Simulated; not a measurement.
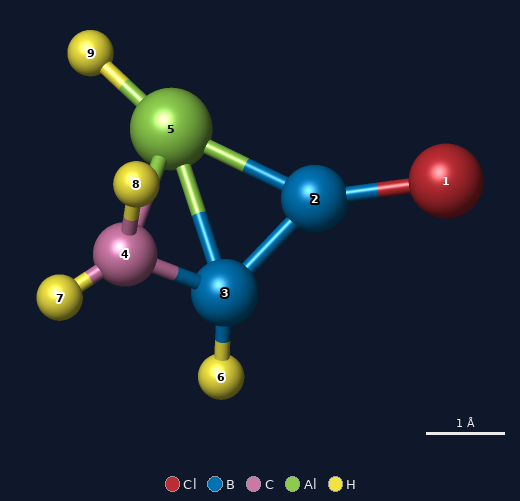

*The structure as given in the input (ball-and-stick view, seen at a tilt; atoms are numbered from 1 in the order of the input). Sticks mark near contacts.*

# Run report: CH₄AlB₂Cl, single-point calculation

System: CH₄AlB₂Cl.
Method: RKS B3LYP-d4/aug-cc-pVDZ.

The geometry comes from this level: PBE0-D4/def2-TZVP.

## The input
```yaml
crystal:
  periodic: [false, false, false]
  atoms:
    - {symbol: Cl, position_ang: [-1.827169, -2.640044, 0.349246]}
    - {symbol: B, position_ang: [-0.874273, -1.196534, 0.392770]}
    - {symbol: B, position_ang: [0.730741, -0.708848, 0.183149]}
    - {symbol: C, position_ang: [0.849544, 0.570310, -0.663943]}
    - {symbol: Al, position_ang: [-0.866242, 0.898339, 0.492258]}
    - {symbol: H, position_ang: [1.727241, -1.066078, 0.806509]}
    - {symbol: H, position_ang: [1.723725, 1.060859, -0.894341]}
    - {symbol: H, position_ang: [-0.030987, 0.737926, -1.458446]}
    - {symbol: H, position_ang: [-1.288818, 2.319831, 0.809620]}
basis:
  gaussian: {orbitals: aug-cc-pVDZ}
hamiltonian: {xc: {name: B3LYP}, dispersion: d4}
scf: {lower_state_search: full}
outputs: {forces: true}
output: {forces: true}
```

Machine: 2 threads of INTEL XEON PLATINUM @ 2.10GHz, 23 GiB of memory available, shared host.

Launched with:
```bash
dft run in.yaml --threads 2 --pin off --events-out ev --progress --plain --max-ram 4352MiB
```

## Log
```
Error: YAML parse error: error: line 17 column 1: unknown field `outputs`, expected one of crystal, accuracy, basis, kpoints, hamiltonian, magnetization, projection, total_charge, correlation, batch, efield, external_charges, scf, relax, neb, saddle, md, ramp, phonons, dielectric, real_time, elastic, magnetic_configurations, gw, evaluate, workflow, output, checkpoint, execution
  --> <input>:17:1
   |
15 | hamiltonian: {xc: {name: B3LYP}, dispersion: d4}
16 | scf: {lower_state_search: full}
17 | outputs: {forces: true}
   | ^ unknown field `outputs`, expected one of crystal, accuracy, basis, kpoints, hamiltonian, magnetization, projection, total_charge, correlation, batch, efield, external_charges, scf, relax, neb, saddle, md, ramp, phonons, dielectric, real_time, elastic, magnetic_configurations, gw, evaluate, workflow, output, checkpoint, execution
18 | output: {forces: true}
   |
```

## Outcome

- outcome: refused by the program

This input holds a deliberate fault: key. The program refused the input: “YAML parse error: error: line 17 column 1: unknown field `outputs`, expected one of crystal, accuracy, basis, kpoints, hamiltonian, magnetization, projection, total_charge, correlation, batch, efield, external_charges, scf, relax, neb, saddle, md, ramp, phonons, dielectric, real_time, elastic, magnetic_configurations, …”

The run behind this (9 atoms in its input) lasted 0.05 s of wall time on 2 threads of Intel Xeon Platinum 8581C. The machine was shared, so the time is rough. The program was a development build.
